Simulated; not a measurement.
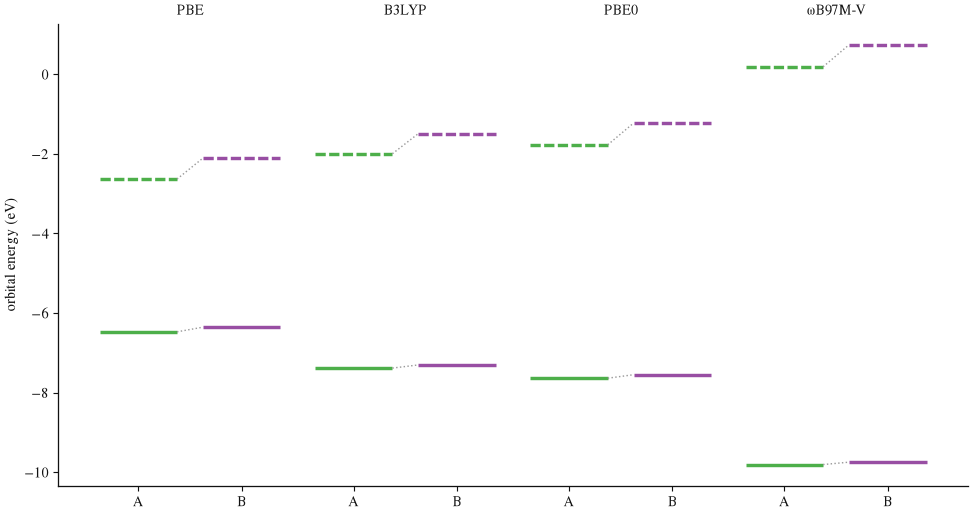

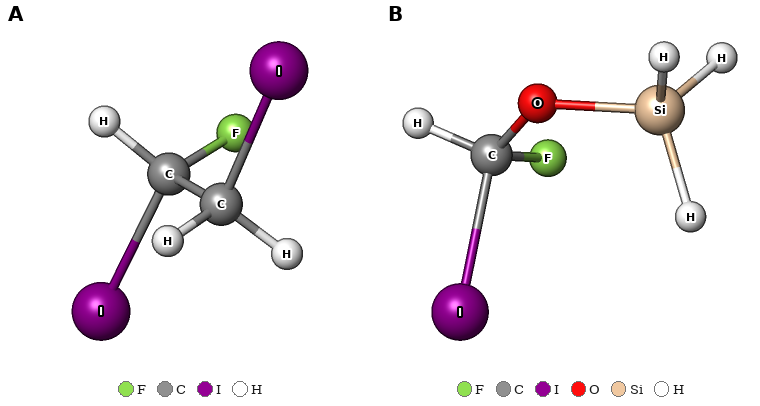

One change: A, C₂H₃FI₂ (SMILES F[C@@H](I)CI), becomes B, CH₄FIOSi (SMILES F[C@@H](I)O[SiH3]). CH₂I (bound through C) on C is replaced by SiH₃O (bound through O). HOMO (solid) and LUMO (dashed) computed in def2-TZVPP at PBE0-D4/def2-TZVP geometries, both minima by their frequencies, gas phase. Empty levels above zero depend strongly on the basis.

What does the change do to HOMO and LUMO?

Answer. PBE: the HOMO rises by 0.12 eV, the LUMO rises by 0.53 eV, and the separation goes from 3.84 to 4.25 eV. B3LYP: the HOMO rises by 0.08 eV, the LUMO rises by 0.50 eV, and the separation goes from 5.39 to 5.81 eV. PBE0: the HOMO rises by 0.09 eV, the LUMO rises by 0.55 eV, and the separation goes from 5.86 to 6.32 eV. ωB97M-V: the HOMO rises by 0.06 eV, the LUMO rises by 0.55 eV, and the separation goes from 9.99 to 10.49 eV.

Do the functionals agree on the effect?

Answer. They agree on the direction for both levels; the HOMO shift lies between 0.06 and 0.12 eV and the LUMO shift between 0.50 and 0.55 eV, while the separations themselves differ by up to 6.2 eV between functionals.

Known limits of this run: core potentials past krypton; spin-orbit coupling is left out, and with I it can shift these values; one conformer of each flexible molecule.
